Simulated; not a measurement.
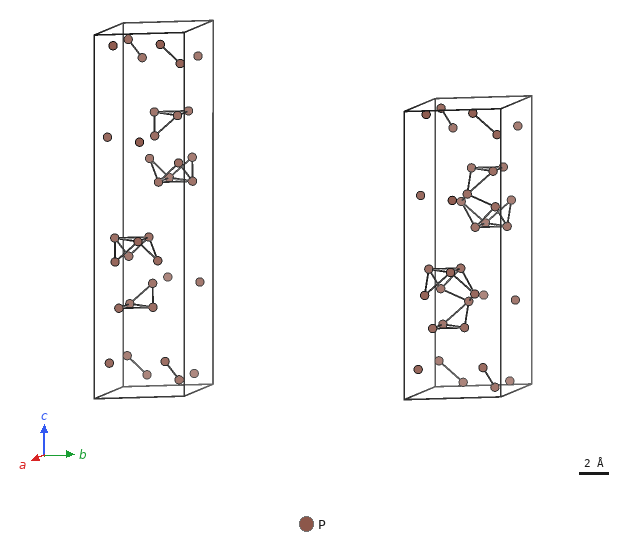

Two geometries of solid P (built on the alpha-boron_166 type), drawn at one scale. One is the start of a relaxation, the other its converged end. A ball-and-stick model of the conventional cell (3 times the calculation's cell), seen slightly off an axis. Lengths and directions refer to the drawn axes.

Level of theory: DFT r2SCAN, scalar-relativistic, plane waves, PAW. Set-up: plane-wave cutoff 500 eV; k-point mesh 6 × 6 × 6; occupations gaussian; smearing width 0.01 eV; no spin polarisation; cell and atoms relaxed; force threshold 0.01 eV/Å; at most 80 steps.

> Which one is relaxed?

The left one is the relaxed one. Case: alpha-boron type (R-3m, No. 166). The largest moves relative to the cell, 0.45 Å, are those of P atoms. The drawn cell changes as follows: a = b 7.046 → 6.548 Å (−7.1 %), c 20.744 → 26.185 Å (+26.2 %); the volume changes by +9.0 %. Near-neighbour distances that change, for instance: P–P 2.572 → 3.386 Å, P–P 2.261 → 2.593 Å, P–P 2.469 → 2.222 Å, P–P 2.327 → 2.486 Å. Among the angles between lasting bonds that change: P–P–P 56.2° → 68.0°, P–P–P 105.5° → 98.0°, P–P–P 95.3° → 88.7°. The space group stays R-3m (No. 166). Over 16 accepted moves (18 points after the start) the energy falls by 3.261 eV per cell of the calculation. The largest force component goes from 0.08 to 0.0021 eV/Å. The pressure goes from −0.02 to 0.00 GPa. At 2 points the geometry stayed and the basis and grid were re-selected for the new cell (energy shift of 17.5 meV per cell of the calculation at most each time). The run took roughly 13 core-minutes on a shared host.
